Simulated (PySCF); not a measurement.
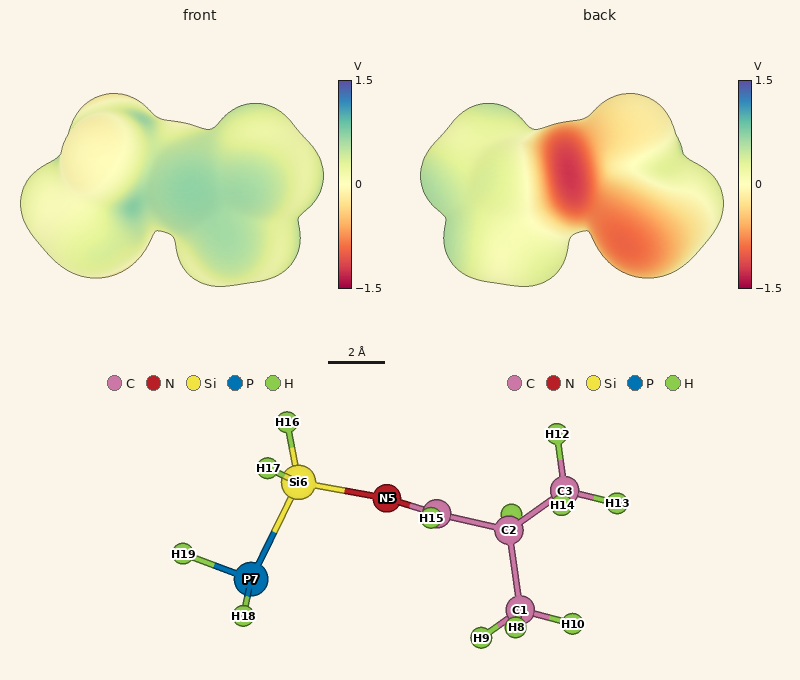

The picture shows: C₄H₁₂NPSi (SMILES CC(C)/C=N/[SiH2]P). The electrostatic potential painted on the density surface at 0.001 e/bohr³, seen from the front and from behind; red is negative and blue positive. The bare structure is drawn below in the same view.

Geometry: GFN2-xTB.

These are results of CAM-B3LYP/def2-SVPD, SCF density, gas phase in PySCF, not measurements.

Input

```
{"job": {"kind": "uv", "xc": "CAM-B3LYP", "basis": "def2-SVPD", "nstates": 8, "ntriplets": 3}, "charge": 0, "multiplicity": 1}
C     -1.600035     1.164227    -1.138711
C     -1.371097    -0.255789    -0.610114
C     -2.609335    -0.766263     0.123996
C     -0.193146    -0.223665     0.313423
N      0.923074    -0.680163    -0.021691
Si     2.501795    -0.751657     0.624674
P      3.627354     0.702384    -0.666915
H     -1.793636     1.851013    -0.316895
H     -0.723719     1.509039    -1.682004
H     -2.455487     1.178960    -1.809880
H     -1.133337    -0.914804    -1.449390
H     -2.448989    -1.778454     0.487223
H     -3.466698    -0.770585    -0.544719
H     -2.838342    -0.125529     0.973189
H     -0.384489     0.249482     1.285899
H      2.946846    -2.107998     0.313928
H      2.705499    -0.465771     2.056005
H      3.450578     1.790860     0.170664
H      4.853361     0.403965    -0.100979
```

Launched as:

```sh
OMP_NUM_THREADS=1 python probes_run.py task.json out
```

> Where is the surface potential most negative and most positive?

The most negative region (about −1.2 V) lies over N5, the most positive (about +0.7 V) over Si6 and H15. N5 is a likely acceptor of a hydrogen bond.

> What dipole moment does the calculation give?

Its dipole moment is 2.20 D.

The TDDFT CAM-B3LYP/def2-SVPD run behind this (19 atoms in its input) took 67 s of wall time on one thread of Arm Neoverse V1, with a peak memory of 1.1 GiB. The host was shared with other jobs, which can slow a run.
